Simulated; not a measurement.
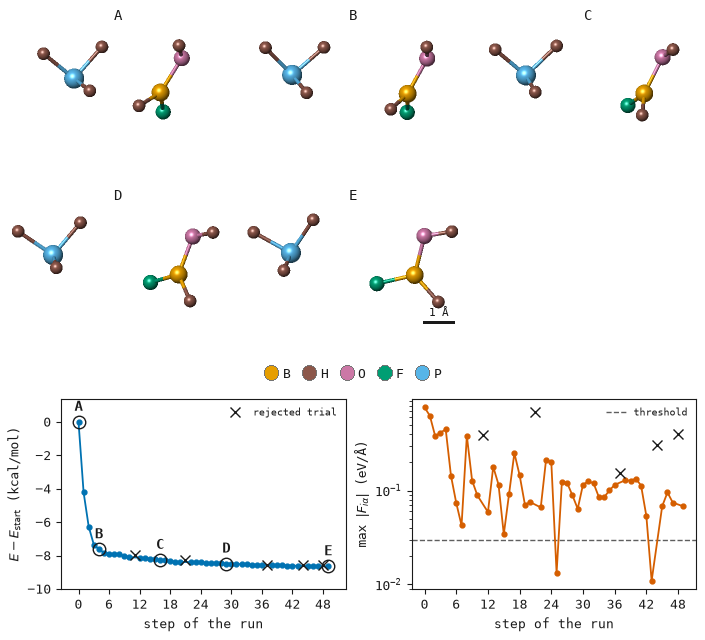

Frames of a relaxation of BPH$_{5}$OF, marked on the history of the run. Style: ball-and-stick. Shown at a tilt.

The run was meant to prepare an end point of a later path (reaction) calculation, from a guessed geometry; whether the relaxed structure still is that end point isn't judged here.

These are results of an electronic-structure code, RHF/6-31G*, not measurements.

Input
```yaml
crystal:
  periodic: [false, false, false]
  atoms:
    - { symbol: B, position_ang: [-0.038719, -0.308085, -0.182188] }
    - { symbol: H, position_ang: [-0.047033, -0.596856, 0.96917] }
    - { symbol: O, position_ang: [1.019621, -0.490723, -0.980841] }
    - { symbol: H, position_ang: [1.763112, -0.897657, -0.559891] }
    - { symbol: F, position_ang: [-1.115001, 0.238848, -0.70174] }
    - { symbol: P, position_ang: [-0.0645, 2.495016, 1.205364] }
    - { symbol: H, position_ang: [0.934926, 3.017804, 2.042222] }
    - { symbol: H, position_ang: [0.760821, 2.386601, 0.077418] }
    - { symbol: H, position_ang: [0.095973, 1.15725, 1.625187] }
basis:
  gaussian: { orbitals: "6-31G*" }
hamiltonian:
  xc: hf
relax:
  f_tol: 0.03
  max_steps: 50
```

Launched with:
```bash
dft run input.yaml --threads 1 --pin off --max-ram 2048MiB --backend cpu --events-out ev --progress --plain --runs-dir out
```

**Describe the path.**

The relaxation stopped without meeting its thresholds, so the last structure isn't shown to be converged. It used up its limit of 50 steps. After 44 accepted moves (49 points after the start) the energy has fallen by 8.65 kcal/mol. Largest force component: 0.77 eV/Å at the start, 0.068 eV/Å at the end. The line search rejected the trial steps at points 11, 21, 37, 44, 48 of the run, counted from 0. The forces were under the threshold at step 25 (counted from 0), but the run went on from there. The atom that moves furthest after the best rigid fit is H2 (2.21 Å). By element the largest moves are H 2.21 Å, F 1.44 Å, P 0.76 Å, B 0.76 Å, O 0.52 Å. Some distances before and after: P6–H9 1.411 → 1.402 Å, B1–F5 1.314 → 1.318 Å. From step 0 to 4: H9 moves most (0.66 Å), energy −7.63 kcal/mol. From step 4 to 16: H2 moves most (0.60 Å), energy −0.64 kcal/mol. From step 16 to 29: H2 moves most (0.62 Å), energy −0.22 kcal/mol. From step 29 to 49: F5 moves most (0.74 Å), energy −0.16 kcal/mol.

The run behind this (9 atoms in its input) lasted 35 s of wall time on one thread of AMD EPYC 9R45 (Zen 5), with a peak memory of 0.17 GiB. The host was shared, so the time is rough. The program was a development build.
